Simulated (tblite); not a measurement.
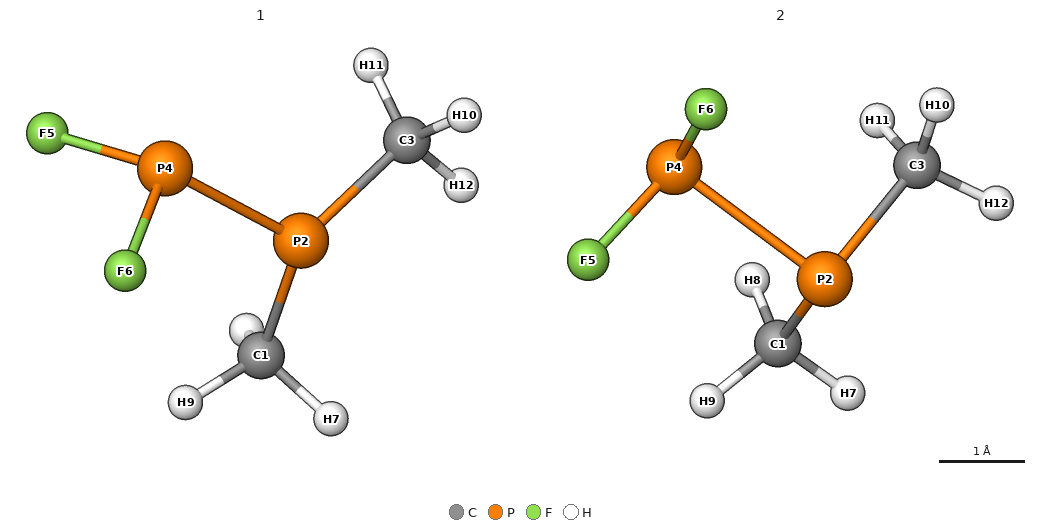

Two geometries of C₂H₆F₂P₂, drawn at one scale. One is the start of a relaxation, the other its converged end. Style: ball-and-stick. Shown at a tilt.

These are results of GFN2-xTB geometry optimisation, gas phase in tblite 0.8.0, not measurements. 

Q: Which one is relaxed?

A: Structure 2 is the relaxed one. Over 156 geometry steps the energy falls by 1.983 eV. F6 moves most after the best rigid fit: 2.09 Å. By element the largest moves are F 2.09 Å, P 0.75 Å, H 0.71 Å, C 0.41 Å. Near-neighbour distances that change, for instance: P4–F6 1.737 → 1.623 Å, P4–F5 1.707 → 1.623 Å, P2–P4 2.165 → 2.215 Å, C1–P2 1.825 → 1.856 Å. Among the angles between lasting bonds that change: C1–P2–P4 116.1° → 93.7°, C1–P2–C3 115.8° → 98.8°, P2–P4–F5 113.9° → 97.2°. Cost: 0.78 s on 1 thread of Arm Neoverse V2, on a shared host.
